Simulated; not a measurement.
# Run report: C2H3In, geometry relaxation

The run: geometry relaxation of C2H3In. Method and program: r2SCAN/def2-SVP, RKS, core potentials def2-SVP.

The geometry comes from this level: PBE0-D4/def2-TZVP. Figures and captions count atoms from 1; the log counts them from 0 in places.

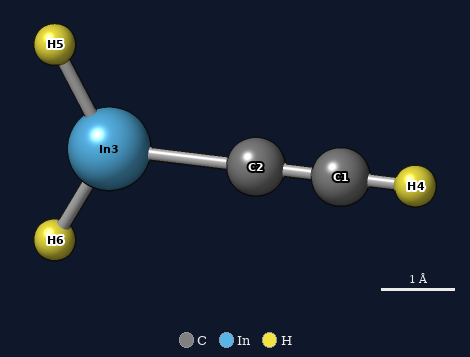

*The starting structure (ball-and-stick view, seen at a tilt; atoms are numbered from 1 in the order of the input). Sticks mark near contacts.*

Bond lengths as drawn: C–C 1.21 Å, C–H 1.07 Å, C–In 2.10 Å and H–In 1.71 Å.

The input:
```yaml
crystal:
  periodic: [false, false, false]
  atoms:
    - {symbol: C, position_ang: [-0.186600, -1.928000, 0.015100]}
    - {symbol: C, position_ang: [-0.070400, -0.723400, 0.005900]}
    - {symbol: In, position_ang: [0.131900, 1.363900, -0.010600]}
    - {symbol: H, position_ang: [-0.289000, -2.989600, 0.023300]}
    - {symbol: H, position_ang: [0.673500, 2.081500, -1.468800]}
    - {symbol: H, position_ang: [-0.259400, 2.195500, 1.435000]}
basis:
  gaussian: {orbitals: def2-SVP}
hamiltonian: {xc: {name: r2SCAN}}
relax: {}
```

Run as:
```bash
dft run job.yaml --threads 1 --pin off --max-ram 3480MiB --events-out events.jsonl --progress --plain --runs-dir runs
```

The program's output:
```
The last accepted step is kept in runs//last_step.txt (removed where the run ends without a failure and the disk answers)
Functional definition: r2SCAN
  name "r2SCAN"
  parameter k0 = 0.174
  parameter k1 = 0.065
  parameter a1 = 4.9479
  exchange = r2scan_x(k0 = k0, k1 = k1, a1 = a1)
  correlation = r2scan_c
806 factors; their error is unknown
mean field evaluation 1: about -7287.0353 eV, gradient 4.3e1 eV
mean field evaluation 2: about -7260.3082 eV, gradient 9.2e1 eV
mean field evaluation 4: about -7291.4949 eV, gradient 2.1e1 eV
mean field evaluation 8: about -7292.6049 eV, gradient 1.6e-1 eV
mean field evaluation 16: about -7292.5890 eV, gradient 5.0e-6 eV
mean field -7292.58898646 eV, -267.9977021580 hartree, gradient 5.1e-6 eV, S^2 0.000000; 0 other end points of the search recorded, 0 dependent functions left out
the calculation of the forces begins
reference -7292.58900062 eV, -267.9977026785 hartree; 18, 18 occupied and 51, 51 virtual orbitals, 806 factors
relax step   1: F+E_penalty+E_count = -7292.58898646 eV  Δ(F+E_penalty+E_count) = +0.000e0 eV  max|allowed force component| = 1.355e0 eV/Å  Δτ_max = 0.0000 Å  (26 SCF iters, accepted)
these checks for a lower state are left out or cut short: starts, cluster_reference, orbital_swaps, neighbouring_geometries, increment
806 factors; their error is unknown
mean field -7292.60433647 eV, -267.9982662604 hartree, gradient 6.6e-6 eV, S^2 0.000000; 0 other end points of the search recorded, 0 dependent functions left out
the calculation of the forces begins
reference -7292.60435063 eV, -267.9982667808 hartree; 18, 18 occupied and 51, 51 virtual orbitals, 806 factors
relax step   2: F+E_penalty+E_count = -7292.60433647 eV  Δ(F+E_penalty+E_count) = -1.535e-2 eV  max|allowed force component| = 1.045e-1 eV/Å  Δτ_max = 0.0226 Å  (28 SCF iters, accepted)
these checks for a lower state are left out or cut short: starts, cluster_reference, orbital_swaps, neighbouring_geometries, increment
806 factors; their error is unknown
mean field -7292.60457440 eV, -267.9982750042 hartree, gradient 6.8e-6 eV, S^2 0.000000; 0 other end points of the search recorded, 0 dependent functions left out
the calculation of the forces begins
reference -7292.60458856 eV, -267.9982755248 hartree; 18, 18 occupied and 51, 51 virtual orbitals, 806 factors
relax step   3: F+E_penalty+E_count = -7292.60457440 eV  Δ(F+E_penalty+E_count) = -2.379e-4 eV  max|allowed force component| = 1.126e-2 eV/Å  Δτ_max = 0.0034 Å  (30 SCF iters, accepted)
these checks for a lower state are left out or cut short: starts, cluster_reference, orbital_swaps, neighbouring_geometries, increment
806 factors; their error is unknown
mean field evaluation 32: about -7292.6187 eV, gradient 8.1e-2 eV
mean field -7292.60457598 eV, -267.9982750625 hartree, gradient 3.1e-5 eV, S^2 0.000000; 0 other end points of the search recorded, 0 dependent functions left out
the calculation of the forces begins
reference -7292.60459015 eV, -267.9982755831 hartree; 18, 18 occupied and 51, 51 virtual orbitals, 806 factors
relax step   4: F+E_penalty+E_count = -7292.60457598 eV  Δ(F+E_penalty+E_count) = -1.587e-6 eV  max|allowed force component| = 1.843e-4 eV/Å  Δτ_max = 0.0003 Å  (18 SCF iters, accepted)
```

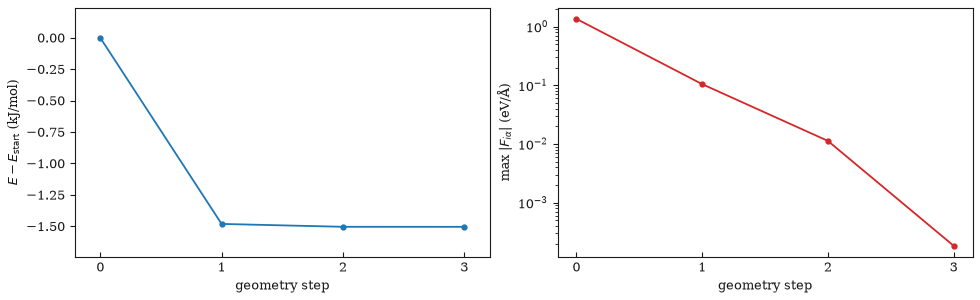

*Progress of the relaxation, step by step (the first geometry is step 0 here and step 1 in the log).*

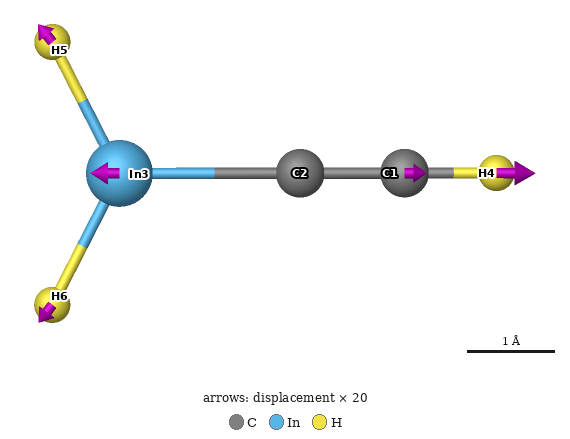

*The starting structure with the displacements as pink arrows, magnified 20 times (ball-and-stick view, seen on its broad side). The two geometries are laid on each other by the best rigid fit.*

H4 moves most after the best rigid fit: 0.023 Å. By element the largest moves are H 0.023 Å, In 0.017 Å, C 0.013 Å. Among the contacts that change: C1–C2 1.210 → 1.225 Å, C2–In3 2.097 → 2.112 Å, C1–H4 1.067 → 1.076 Å, In3–H5 1.713 → 1.718 Å. Over 3 geometry steps the energy falls by 1.50 kJ/mol. The largest force component goes from 1.4 to 0.00018 eV/Å. (Atoms are counted from 1 in the order of the input.)

```
806 factors; their error is unknown
mean field -7292.60457598 eV, -267.9982750625 hartree, gradient 3.1e-5 eV, S^2 0.000000; 1 other end points of the search recorded, 0 dependent functions left out
the calculation of the forces begins
reference -7292.60459015 eV, -267.9982755831 hartree; 18, 18 occupied and 51, 51 virtual orbitals, 806 factors
Total energy: -7292.60459015 eV, -267.9982755831 hartree
Atom 0 at    -0.187826    -1.940797     0.015260 Å, force    -0.000080    -0.000165     0.000184 eV/Å
Atom 1 at    -0.069978    -0.721068     0.005781 Å, force     0.000180     0.000069    -0.000174 eV/Å
Atom 2 at     0.133585     1.380729    -0.010872 Å, force    -0.000044    -0.000015     0.000031 eV/Å
Atom 3 at    -0.291369    -3.012269     0.023656 Å, force    -0.000026     0.000159    -0.000045 eV/Å
Atom 4 at     0.677449     2.089525    -1.478762 Å, force    -0.000015    -0.000007     0.000010 eV/Å
Atom 5 at    -0.261860     2.203780     1.444836 Å, force    -0.000013    -0.000041    -0.000006 eV/Å
Dipole moment:     0.006490     0.066531    -0.000544 e Å
```

Trajectory as extended XYZ (Å, eV, eV/Å), 4 frames, from step=1 to step=4:
```
6
Properties=species:S:1:pos:R:3:forces:R:3 step=1 energy=-7292.58899
C    -0.1866   -1.9280    0.0151   -0.1126  -1.1665   0.0092
C    -0.0704   -0.7234    0.0059    0.1309   1.3548  -0.0103
In    0.1319    1.3639   -0.0106    0.0141   0.1446  -0.0018
H    -0.2890   -2.9896    0.0233   -0.0377  -0.3891   0.0029
H     0.6735    2.0815   -1.4688    0.0245   0.0255  -0.0679
H    -0.2594    2.1955    1.4350   -0.0192   0.0307   0.0680
6
Properties=species:S:1:pos:R:3:forces:R:3 step=2 energy=-7292.60434
C    -0.1880   -1.9428    0.0153    0.0100   0.1045  -0.0006
C    -0.0703   -0.7230    0.0059   -0.0008  -0.0111  -0.0002
In    0.1334    1.3787   -0.0108    0.0034   0.0361  -0.0002
H    -0.2913   -3.0121    0.0236   -0.0087  -0.0895   0.0007
H     0.6781    2.0923   -1.4799   -0.0118  -0.0188   0.0309
H    -0.2619    2.2068    1.4459    0.0079  -0.0213  -0.0306
6
Properties=species:S:1:pos:R:3:forces:R:3 step=3 energy=-7292.60457
C    -0.1878   -1.9407    0.0153    0.0010   0.0108   0.0001
C    -0.0700   -0.7209    0.0058   -0.0009  -0.0113  -0.0001
In    0.1336    1.3807   -0.0109    0.0000   0.0010   0.0000
H    -0.2913   -3.0121    0.0236   -0.0004  -0.0032   0.0000
H     0.6774    2.0893   -1.4786    0.0009   0.0013  -0.0025
H    -0.2618    2.2036    1.4447   -0.0007   0.0014   0.0024
6
Properties=species:S:1:pos:R:3:forces:R:3 step=4 energy=-7292.60458
C    -0.1878   -1.9408    0.0153   -0.0001  -0.0002   0.0002
C    -0.0700   -0.7211    0.0058    0.0002   0.0001  -0.0002
In    0.1336    1.3807   -0.0109    0.0000   0.0000   0.0000
H    -0.2914   -3.0123    0.0237    0.0000   0.0002   0.0000
H     0.6774    2.0895   -1.4788    0.0000   0.0000   0.0000
H    -0.2619    2.2038    1.4448    0.0000   0.0000   0.0000
```

Results in brief:

- outcome: converged
- total energy: −267.998276 hartree
- basis functions: 69
- largest force: 0.000 eV/Å
- SCF solution under orbital rotations: stable
- dipole moment: 0.32 D
- hardware: 1 thread of Arm Neoverse V2, 112 GiB of memory available, shared host
- wall time: 15 s
- peak memory: 0.12 GiB
